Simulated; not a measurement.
# Bands of tetragonal SnO 3 layers along high-symmetry lines

Tetragonal SnO 3 layers, with a = 3.833 Å in the plane. The plot shows bands computed with PBE (a plane-wave cutoff of 420 eV and 12 × 12 × 1 k-points). Zero is the top of the valence band.

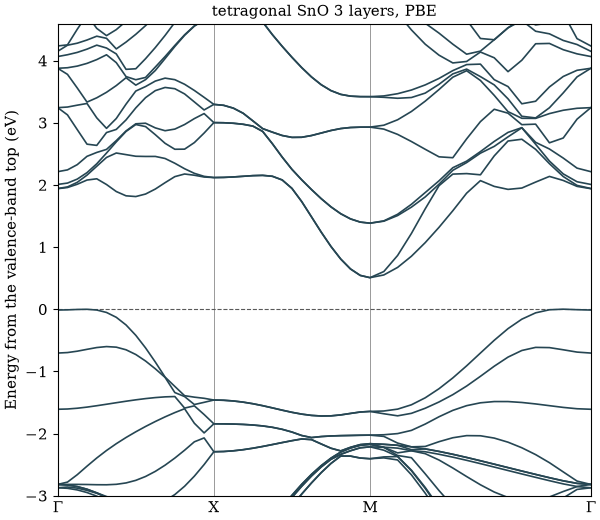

On the lines shown, the highest filled state is between Γ and M (about 12 % of the way from Γ), the lowest empty one at M. That makes an indirect gap of 0.51 eV. Vertical transitions start at 1.95 eV, at Γ. Another maximum, between Γ and X (about 19 % of the way from Γ), lies only 2 meV lower. Spin–orbit coupling is left out.

Measured cost: 91 s on 4 threads of Arm Neoverse V1, shared host (SCF, bands and DOS, PBE-D3(BJ), SnO, 12 atoms, k-mesh 12×12×1, cutoff 420 eV).
